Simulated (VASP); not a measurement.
## CdSe (F-43m): a series in biaxial strain in the (111) plane

Strain engineering needs slopes: what does biaxial strain in the (111) plane do to the lattice and the band edges of CdSe?

Main program and level: VASP 6.6.1; LDA; plane waves and PAW (Cd, Se); cell typed or built by script, in the first sound run; inputs show where later runs differ.

## (1) Set-up

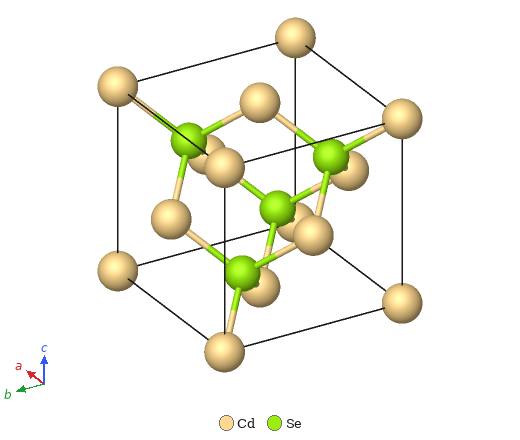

The starting structure, seen from a free direction (cadmium orange, selenium green). This picture shows the conventional cell, with its axes. Bonds to atoms that aren't drawn are left out. Some periodic images of atoms are drawn too.

## (2) Relax the crystal, LDA

The series starts from the cell that this level prefers, so that zero strain is near zero stress.

This step took 2 runs in a row; the last is shown.

Level: LDA; plane waves and PAW (Cd, Se); cell typed or built by script.

Input file INCAR:

```
SYSTEM = CdSe
PREC = Accurate
ENCUT = 450
EDIFF = 1E-07
NELM = 120
ISMEAR = 0
SIGMA = 0.02
LREAL = .FALSE.
ALGO = Normal
GGA = CA
NBANDS = 15
LASPH = .TRUE.
LORBIT = 11
LWAVE = .FALSE.
LCHARG = .FALSE.
KPAR = 12
IBRION = 2
NSW = 40
ISIF = 3
EDIFFG = -0.005
POTIM = 0.4
```

Input file POSCAR:

```
CdSe
1.0
    0.0000000000      3.0102352756      3.0102352756
    3.0102352756      0.0000000000      3.0102352756
    3.0102352756      3.0102352756      0.0000000000
Cd Se
1 1
Direct
    0.0000000000      0.0000000000      0.0000000000
    0.2500000000      0.2500000000      0.2500000000
```

Input file KPOINTS:

```
Automatic mesh
0
Gamma
9 9 9
0 0 0
```

The projector-augmented-wave data sets are Cd and Se (LDA family, release 64).

On the command line:

```
$ mpirun -np 12 vasp_std
```

What it wrote:

```text
[banner, memory and clock lines left out]
running   12 mpi-ranks, on    1 nodes
[...]
|                                                                             |
|           W    W    AA    RRRRR   N    N  II  N    N   GGGG   !!!           |
|           W    W   A  A   R    R  NN   N  II  NN   N  G    G  !!!           |
|           W    W  A    A  R    R  N N  N  II  N N  N  G       !!!           |
|           W WW W  AAAAAA  RRRRR   N  N N  II  N  N N  G  GGG   !            |
|           WW  WW  A    A  R   R   N   NN  II  N   NN  G    G                |
|           W    W  A    A  R    R  N    N  II  N    N   GGGG   !!!           |
|                                                                             |
|     For optimal performance we recommend to set                             |
|       NCORE = 2 up to number-of-cores-per-socket                            |
|     NCORE specifies how many cores store one orbital (NPAR=cpu/NCORE).      |
|     This setting can greatly improve the performance of VASP for DFT.       |
[...]
|     Unfortunately you need to use the default for GW and RPA                |
|     calculations (for HF NCORE is supported but not extensively tested      |
|     yet).                                                                   |
|                                                                             |

 LDA part: xc-table for (Slater(with rela. corr.)+CA(PZ))
 , standard interpolation
 POSCAR, INCAR and KPOINTS ok, starting setup
[...]
entering main loop
       N       E                     dE             d eps       ncg     rms          rms(c)
DAV:   1     0.101608436601E+03    0.10161E+03   -0.81555E+03  1058   0.960E+02
DAV:   2    -0.319394261818E+01   -0.10480E+03   -0.98807E+02  1239   0.254E+02
DAV:   3    -0.711613717191E+01   -0.39222E+01   -0.39144E+01  1309   0.512E+01
DAV:   4    -0.713291401478E+01   -0.16777E-01   -0.16776E-01  1267   0.333E+00
[...]
DAV:  11    -0.676197850731E+01   -0.45949E-05   -0.17463E-05  1113   0.373E-02    0.124E-02
DAV:  12    -0.676197807916E+01    0.42816E-06   -0.17261E-06  1344   0.198E-02    0.468E-03
DAV:  13    -0.676197812872E+01   -0.49560E-07   -0.21885E-07  1127   0.299E-03
   1 F= -.67619781E+01 E0= -.67619781E+01  d E =-.676198E+01
[...]
reached required accuracy - stopping structural energy minimisation
```

Wall time 5.6 s (12 MPI ranks of AMD EPYC 7R43, shared host); peak memory 1.7 GiB; 54 s of CPU time.

The logs omit lines about the potential files and the build; timing stands in the text.

Parts of OUTCAR (step 2):

```text
  Total       -0.0057860     -0.0057860     -0.0057860     -0.0000000     -0.0000000     -0.0000000
  in kB       -0.1699248     -0.1699248     -0.1699248     -0.0000000     -0.0000000     -0.0000000
  external PRESSURE =      -0.1699248 kB  Pullay stress =       0.0000000 kB

 POSITION                                       TOTAL-FORCE (eV/Angst)
 -----------------------------------------------------------------------------------
      0.00000      0.00000      0.00000         0.000000      0.000000      0.000000
      1.50512      1.50512      1.50512        -0.000000     -0.000000     -0.000000
 -----------------------------------------------------------------------------------
    total drift:                               -0.000000     -0.000000     -0.000000

  FREE ENERGIE OF THE ION-ELECTRON SYSTEM (eV)
  ---------------------------------------------------
  free  energy   TOTEN  =        -6.7619781287 eV

  energy  without entropy=       -6.7619781287  energy(sigma->0) =       -6.76197813

 reached required accuracy - stopping structural energy minimisation

[... 3 further parts left out ...]
[key lines of the parts left out:]
E-fermi :   1.2255
```

Read from the output:

```
energy(sigma→0) of the program : -6.7620 eV
stress, compression positive   : -0.02 along [111], -0.02 across it (mean), GPa
volume                         : 54.555 Å³
ionic steps                    : 1
```

## (3) Strain along the normal, LDA

One member in full: the plane is strained by -2 %, and the strain along the normal is moved by secant steps until the normal stress is under 0.012 GPa or five steps are spent; the atoms relax at each step.

This step took 3 runs, each at a new trial strain with the atoms of the one before; the last is shown.

Level: LDA; plane waves and PAW (Cd, Se); cell typed or built by script.

Changes to INCAR since step 2:

```diff
@@ -15,7 +15,7 @@
 LCHARG = .FALSE.
-KPAR = 12
-IBRION = 2
-NSW = 40
-ISIF = 3
-EDIFFG = -0.005
-POTIM = 0.4
+KPAR = 3
+IBRION = 1
+NSW = 25
+ISIF = 2
+EDIFFG = -0.004
+POTIM = 0.3
```

Input file POSCAR:

```
CdSe
1.0
    0.0780191500      3.0280497210      3.0280497210
    3.0280497210      0.0780191500      3.0280497210
    3.0280497210      3.0280497210      0.0780191500
Cd Se
1 1
Direct
    0.0031762507      0.0031762507      0.0031762507
    0.2468237493      0.2468237493      0.2468237493
```

KPOINTS is that of step 2.

On the command line:

```
$ mpirun -np 3 vasp_std
```

What it wrote:

```text
[banner, memory and clock lines left out]
running    3 mpi-ranks, on    1 nodes
[...]
LDA part: xc-table for (Slater(with rela. corr.)+CA(PZ))
 , standard interpolation
 POSCAR, INCAR and KPOINTS ok, starting setup
[...]
entering main loop
       N       E                     dE             d eps       ncg     rms          rms(c)
DAV:   1     0.100939430466E+03    0.10094E+03   -0.83207E+03  2622   0.970E+02
DAV:   2    -0.323762996308E+01   -0.10418E+03   -0.99227E+02  2956   0.254E+02
DAV:   3    -0.710411088078E+01   -0.38665E+01   -0.38564E+01  3033   0.511E+01
DAV:   4    -0.712152450589E+01   -0.17414E-01   -0.17412E-01  3096   0.333E+00
[...]
DAV:  11    -0.674819572818E+01   -0.43524E-05   -0.17199E-05  2942   0.378E-02    0.110E-02
DAV:  12    -0.674819530300E+01    0.42517E-06   -0.21208E-06  3166   0.224E-02    0.424E-03
DAV:  13    -0.674819534112E+01   -0.38117E-07   -0.17344E-07  2862   0.368E-03
   1 F= -.67481953E+01 E0= -.67481953E+01  d E =-.674820E+01
 BRION: g(F)=  0.923E-04 g(S)=  0.000E+00
[...]
DAV:   1    -0.674826212922E+01   -0.66826E-04   -0.14552E-02  2564   0.815E-01    0.203E-02
DAV:   2    -0.674827179323E+01   -0.96640E-05   -0.11140E-04  2970   0.786E-02    0.841E-03
DAV:   3    -0.674827163106E+01    0.16217E-06   -0.71410E-07  3166   0.718E-03    0.516E-03
DAV:   4    -0.674827156342E+01    0.67637E-07   -0.22647E-07  2588   0.330E-03
   2 F= -.67482716E+01 E0= -.67482716E+01  d E =-.762223E-04
 BRION: g(F)=  0.403E-04 g(S)=  0.000E+00 retain N=  1 mean eig= 2.94
 eig:   2.944
[...]
N       E                     dE             d eps       ncg     rms          rms(c)
DAV:   1    -0.674829408434E+01   -0.22453E-04   -0.54995E-02  2564   0.158E+00    0.397E-02
DAV:   2    -0.674833052737E+01   -0.36443E-04   -0.42087E-04  2942   0.153E-01    0.163E-02
DAV:   3    -0.674832992587E+01    0.60150E-06   -0.26937E-06  3159   0.139E-02    0.999E-03
DAV:   4    -0.674832967687E+01    0.24900E-06   -0.85476E-07  3047   0.636E-03    0.108E-03
DAV:   5    -0.674832967921E+01   -0.23399E-08   -0.70404E-08  1560   0.210E-03
   3 F= -.67483297E+01 E0= -.67483297E+01  d E =-.581158E-04
 BRION: g(F)=  0.134E-09 g(S)=  0.000E+00 retain N=  1 mean eig= 2.94
 eig:   2.939
 reached required accuracy - stopping structural energy minimisation
```

Run time: 42 s. Hardware: 3 MPI ranks; peak memory 0.46 GiB.

Parts of OUTCAR (step 3):

```text
  Total        0.4142103      0.4142103      0.4142103     -0.2087726     -0.2087726     -0.2087726
  in kB       12.4315778     12.4315778     12.4315778     -6.2658334     -6.2658334     -6.2658334
  external PRESSURE =      12.4315778 kB  Pullay stress =       0.0000000 kB

 POSITION                                       TOTAL-FORCE (eV/Angst)
 -----------------------------------------------------------------------------------
      0.01752      0.01752      0.01752         0.000028      0.000028      0.000028
      1.51601      1.51601      1.51601        -0.000028     -0.000028     -0.000028
 -----------------------------------------------------------------------------------
    total drift:                                0.000065      0.000065      0.000065

  FREE ENERGIE OF THE ION-ELECTRON SYSTEM (eV)
  ---------------------------------------------------
  free  energy   TOTEN  =        -6.7483296792 eV

  energy  without entropy=       -6.7483296792  energy(sigma->0) =       -6.74832968

[... 1 part as in an earlier step ...]

[... 3 further parts left out ...]
[key lines of the parts left out:]
E-fermi :   1.3986
```

This run gave:

```
energy(sigma→0) of the program : -6.7483 eV
stress, compression positive   : -0.01 along [111], 1.87 across it (mean), GPa
ionic steps                    : 3
```

## (4) Band edges, TB-mBJ with spin-orbit coupling

Short lines in KPOINTS_OPT sample the zone centre along and across the axis, for masses, and the other valleys.

Level: TB-mBJ, spin-orbit coupling; plane waves and PAW (Cd, Se); cell typed or built by script.

Input file INCAR:

```
SYSTEM = CdSe
PREC = Accurate
ENCUT = 450
EDIFF = 1E-06
NELM = 150
ISMEAR = 0
SIGMA = 0.02
LREAL = .FALSE.
ALGO = Normal
METAGGA = MBJ
LASPH = .TRUE.
LNONCOLLINEAR = .TRUE.
MAGMOM = 0 0 0 0 0 0
NBANDS = 28
GGA_COMPAT = .FALSE.
LSORBIT = .TRUE.
LWAVE = .FALSE.
LCHARG = .FALSE.
KPAR = 3
```

Input file POSCAR:

```
CdSe
1.0
    0.0780191500      3.0280497210      3.0280497210
    3.0280497210      0.0780191500      3.0280497210
    3.0280497210      3.0280497210      0.0780191500
Cd Se
1 1
Direct
    0.0028558957      0.0028558957      0.0028558957
    0.2471441043      0.2471441043      0.2471441043
```

Input file KPOINTS:

```
Automatic mesh
0
Gamma
7 7 7
0 0 0
```

Input file KPOINTS_OPT:

```
Line mode
6
Line-mode
Reciprocal
  0.00000000   0.00000000   0.00000000
  0.02818264   0.02818264   0.02818264

  0.00000000   0.00000000   0.00000000
 -0.01659975   0.01659975  -0.00000000

  0.31000000   0.31000000   0.00000000
  0.50000000   0.50000000   0.00000000

  0.00000000   0.31000000   0.31000000
  0.00000000   0.50000000   0.50000000

  0.45000000   0.45000000   0.45000000
  0.50000000   0.50000000   0.50000000

  0.45000000   0.00000000   0.00000000
  0.50000000   0.00000000   0.00000000

  0.42500000   0.42500000   0.00000000
  0.42562086   0.44909645   0.02409645

  0.50000000   0.50000000   0.50000000
  0.48340025   0.51659975   0.50000000
```

On the command line:

```
$ mpirun -np 3 vasp_ncl
```

What it wrote:

```text
[banner, memory and clock lines left out]
running    3 mpi-ranks, on    1 nodes
[...]
|                                                                             |
|               ----> ADVICE to this user running VASP <----                  |
|                                                                             |
|     You enforced a specific xc type in the INCAR file but a different       |
|     [... a line on the potential file left out ...]
|     I HOPE YOU KNOW WHAT YOU ARE DOING!                                     |
|                                                                             |

 LDA part: xc-table for (None), standard interpolation
 POSCAR, INCAR and KPOINTS ok, starting setup
[...]
entering main loop
       N       E                     dE             d eps       ncg     rms          rms(c)
DAV:   1     0.249508540651E+02    0.24951E+02   -0.79754E+03  4760   0.104E+03
DAV:   2    -0.905165467361E+02   -0.11547E+03   -0.11107E+03  5112   0.288E+02
DAV:   3    -0.961459036650E+02   -0.56294E+01   -0.55864E+01  5488   0.645E+01
DAV:   4    -0.961871378031E+02   -0.41234E-01   -0.41212E-01  5124   0.524E+00
[...]
DAV: 101    -0.941700091570E+02   -0.93290E-05   -0.25042E-11  2432   0.418E-05    0.836E-06
DAV: 102    -0.941700065312E+02    0.26258E-05   -0.10425E-11  2436   0.388E-05    0.255E-05
DAV: 103    -0.941700075093E+02   -0.97817E-06   -0.29876E-12  2436   0.162E-05
   1 F= -.94170008E+02 E0= -.94170008E+02  d E =-.923698E-17  mag=     0.0000    -0.0000    -0.0000
 Start KPOINTS_OPT (optional k-point list driver)
k-point batch [1-48\48]
       N       E                     dE             ncg
DAV:   1     0.218116372472E+04   -0.14353E+05     2768
DAV:   2    -0.340192427935E+04   -0.55831E+04     2992
DAV:   3    -0.366048615071E+04   -0.25856E+03     3224
DAV:   4    -0.366224485722E+04   -0.17587E+01     3096
DAV:   5    -0.366226005116E+04   -0.15194E-01     3048
DAV:   6    -0.366226032442E+04   -0.27326E-03     3156
DAV:   7    -0.366226033101E+04   -0.65858E-05     2912
DAV:   8    -0.366226033122E+04   -0.21579E-06     2332
```

Run time: 23 min. Hardware: 3 MPI ranks; peak memory 1.5 GiB.

From OUTCAR (step 4):

```text
  LATTYP: Found a trigonal (rhomboedric) cell.
 ALAT       =     4.2830196373
 COS(alpha) =     0.5255910191

 Subroutine GETGRP returns: Found  6 space group operations
 (whereof  6 operations were pure point group operations)

The static configuration has the point symmetry C_3v.

 Found     84 irreducible k-points:

   k-points           NKPTS =     84   k-points in BZ     NKDIM =     84   number of bands    NBANDS=     28

   dimension x,y,z NGX =    30 NGY =   30 NGZ =   30
   dimension x,y,z NGXF=    60 NGYF=   60 NGZF=   60

   ENCUT  =  450.0 eV  33.07 Ry    5.75 a.u.   7.41  7.41  7.41*2*pi/ulx,y,z

   NELECT =      18.0000    total number of electrons

 E-fermi :   2.0463

 k-point     1 :       0.0000    0.0000    0.0000
  band No.  band energies     occupation
    ...
     14       1.5077      1.00000
     15       1.8308      1.00000
     16       1.8308      1.00000
     17       1.9388      1.00000
     18       1.9388      1.00000
     19       3.7970      0.00000
     20       3.7970      0.00000
     21       8.1783      0.00000
     22       8.1783      0.00000
     23       8.6477      0.00000
    ...

 k-point     2 :       0.1429    0.0000    0.0000
  band No.  band energies     occupation
    ...
     14       0.6635      1.00000
     15       1.4433      1.00000
     16       1.4742      1.00000
     17       1.7174      1.00000
     18       1.7340      1.00000
     19       4.6563      0.00000
     20       4.6632      0.00000
     21       8.3207      0.00000
     22       8.3863      0.00000
     23       8.6012      0.00000
    ...

  Total      -30.8854419    -30.8854419    -30.8854419     -0.2136984     -0.2136984     -0.2136984
  in kB     -926.9561734   -926.9561734   -926.9561734     -6.4136707     -6.4136707     -6.4136707
  external PRESSURE =    -926.9561734 kB  Pullay stress =       0.0000000 kB

 POSITION                                       TOTAL-FORCE (eV/Angst)
 -----------------------------------------------------------------------------------
      0.01752      0.01752      0.01752        -0.076221     -0.076221     -0.076221
      1.51601      1.51601      1.51601         0.076221      0.076221      0.076221
 -----------------------------------------------------------------------------------
    total drift:                               -0.181632     -0.181632     -0.181632

  FREE ENERGIE OF THE ION-ELECTRON SYSTEM (eV)
  ---------------------------------------------------
  free  energy   TOTEN  =       -94.1700075093 eV

  energy  without entropy=      -94.1700075093  energy(sigma->0) =      -94.17000751

 Spin-Orbit-Coupling matrix elements
 Ion:    1  E_soc:     -0.0552203
 Ion:    2  E_soc:     -0.0359540

[... 1 part as in an earlier step ...]

[... 7 further parts left out ...]
```

## (5) Band edges, r2SCAN with spin-orbit coupling

Short lines in KPOINTS_OPT sample the zone centre along and across the axis, for masses, and the other valleys.

Level: r2SCAN, spin-orbit coupling; plane waves and PAW (Cd, Se); cell typed or built by script.

Changes to INCAR since step 4:

```diff
@@ -4,3 +4,3 @@
 EDIFF = 1E-06
-NELM = 150
+NELM = 100
 ISMEAR = 0
@@ -9,3 +9,3 @@
 ALGO = Normal
-METAGGA = MBJ
+METAGGA = R2SCAN
 LASPH = .TRUE.
```

POSCAR is that of step 4.

KPOINTS is that of step 4.

KPOINTS_OPT is that of step 4.

On the command line:

```
$ mpirun -np 3 vasp_ncl
```

What it wrote:

```text
[banner, memory and clock lines left out]
running    3 mpi-ranks, on    1 nodes
[...]
[... a notice as in an earlier step ...]

 LDA part: xc-table for (None), standard interpolation
 POSCAR, INCAR and KPOINTS ok, starting setup
[...]
entering main loop
       N       E                     dE             d eps       ncg     rms          rms(c)
DAV:   1    -0.401125682870E+03   -0.40113E+03   -0.81378E+03  4760   0.106E+03
DAV:   2    -0.519516956339E+03   -0.11839E+03   -0.11369E+03  5112   0.292E+02
DAV:   3    -0.525594800983E+03   -0.60778E+01   -0.60350E+01  5500   0.679E+01
DAV:   4    -0.525639098722E+03   -0.44298E-01   -0.44275E-01  5108   0.551E+00
[...]
DAV:  12    -0.520843625106E+03    0.35199E-04   -0.84214E-05  5036   0.137E-01    0.457E-02
DAV:  13    -0.520843622734E+03    0.23720E-05   -0.31886E-05  4992   0.652E-02    0.152E-02
DAV:  14    -0.520843622999E+03   -0.26508E-06   -0.16663E-06  4572   0.129E-02
   1 F= -.52084362E+03 E0= -.52084362E+03  d E =-.939190E-18  mag=     0.0000     0.0000     0.0000
 Start KPOINTS_OPT (optional k-point list driver)
k-point batch [1-48\48]
       N       E                     dE             ncg
DAV:   1     0.164720589635E+04   -0.14887E+05     2728
DAV:   2    -0.410743329934E+04   -0.57546E+04     3028
DAV:   3    -0.438439139412E+04   -0.27696E+03     3192
DAV:   4    -0.438627475223E+04   -0.18834E+01     2976
DAV:   5    -0.438628792511E+04   -0.13173E-01     2924
DAV:   6    -0.438628811151E+04   -0.18640E-03     3024
DAV:   7    -0.438628811523E+04   -0.37138E-05     2540
DAV:   8    -0.438628811537E+04   -0.14022E-06     2000
```

Wall time 12 min (3 MPI ranks); peak memory 1.3 GiB; 35 min of CPU time.

Parts of OUTCAR (step 5):

```text
  Total        1.5809556      1.5809556      1.5809556     -0.2034019     -0.2034019     -0.2034019
  in kB       47.4487808     47.4487808     47.4487808     -6.1046438     -6.1046438     -6.1046438
  external PRESSURE =      47.4487808 kB  Pullay stress =       0.0000000 kB

 POSITION                                       TOTAL-FORCE (eV/Angst)
 -----------------------------------------------------------------------------------
      0.01752      0.01752      0.01752         0.019740      0.019740      0.019740
      1.51601      1.51601      1.51601        -0.019740     -0.019740     -0.019740
 -----------------------------------------------------------------------------------
    total drift:                                0.000005      0.000005      0.000005

  FREE ENERGIE OF THE ION-ELECTRON SYSTEM (eV)
  ---------------------------------------------------
  free  energy   TOTEN  =      -520.8436229994 eV

  energy  without entropy=     -520.8436229994  energy(sigma->0) =     -520.84362300

[... 2 parts as in an earlier step ...]

[... 1 further part left out ...]
[key lines of the parts left out:]
E-fermi :   1.5502
```

Read from the output:

| Item | Value |
| --- | --- |
| energy(sigma→0) of the program | -520.8436 eV |
| stress, compression positive | 3.52 along [111], 5.36 across it (mean), GPa |

The run ends at a pressure of 4.74 GPa, with forces up to 0.034 eV/Å.

[end of part 1 of 2]

[Lines on the potential files, build, host, timing and source positions are cut from VASP's logs without a mark.]

[Logs are printed without paths, hosts, clocks, repeated set-up lines and the standing remarks that a program may print on its own settings, such as how far it seeks lower states.]

[Hosts, paths, dates, database ids (printed as entryN), source tags and the programs' standing remarks are cut or masked in the printed files.]

[In band tables of VASP the shares of atoms and orbitals are scaled to a sum of 1 inside the atoms' spheres.]
